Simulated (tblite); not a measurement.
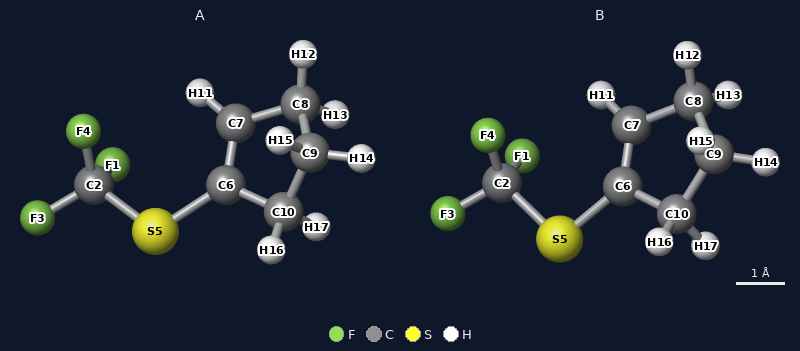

Two geometries of C$_{6}$H$_{7}$F$_{3}$S, drawn at one scale. One is the start of a relaxation, the other its converged end. The picture is a ball-and-stick view, seen from a free direction.

Method: tblite 0.8.0, GFN2-xTB geometry optimisation, gas phase. 

Question: Which of the two is the end point?

Answer: Structure B is the relaxed one. The energy falls by 15.2 kcal/mol in 58 geometry steps. The largest move after the best rigid fit is that of H17, 0.54 Å. By element the largest moves are H 0.54 Å, F 0.32 Å, S 0.21 Å, C 0.18 Å. Some distances before and after: F1–C2 1.409 → 1.336 Å, C2–F3 1.376 → 1.329 Å, S5–C6 1.803 → 1.769 Å, C7–H11 1.101 → 1.074 Å. Among the angles between lasting bonds that change: C2–S5–C6 112.8° → 100.8°, S5–C6–C10 123.7° → 116.9°, H16–C10–H17 114.5° → 107.8°. Among other motions, torsion angles change about C8–C9 by about 25°, C9–C10 by about 25°.
